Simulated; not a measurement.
# States layer by layer in Mg/Hf(0001)

The density of states of Mg/Hf(0001), projected onto the atoms of each layer (PBE, 6 × 6 k-points in the plane). Symbols along the top name the layers, the dashed line is the Fermi level. The brightest or darkest 1 % of values share one colour.

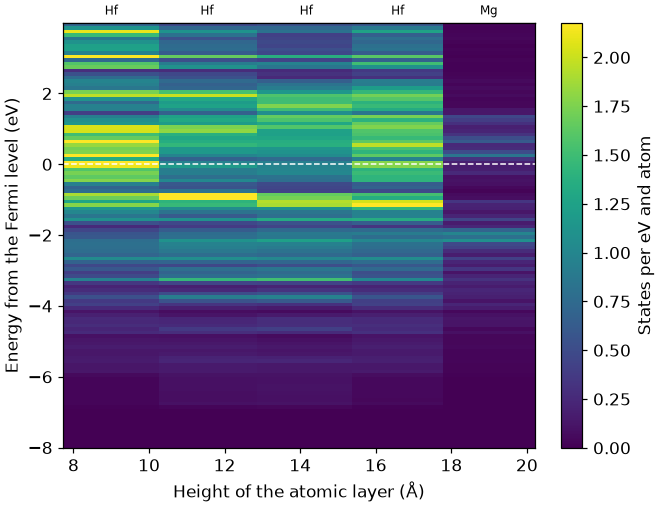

The filled Mg states in this window gather around −2.1 eV: 55 % of them lie within 0.75 eV of it. Within 1 eV of the Fermi level the Hf layer at 9.0 Å has the most states, 1.67 per eV and atom, and the Mg layer at 19.0 Å (one atom a cell, where full layers have four) the fewest, 0.26. There is one Mg atom to 35.5 Å² of surface. Mg sits on the upper face alone, in fcc hollows; whether it would rather sit elsewhere isn't told here. The lower face is bare. Spin–orbit coupling is left out.

Unless a measurement is named, the values are calculated.

Run time: 6.6 min on 4 threads of Arm Neoverse V1, shared host (relaxation of atoms and DOS, PBE, Hf16Mg, 17 atoms, k-mesh 6×6×1, cutoff 420 eV).
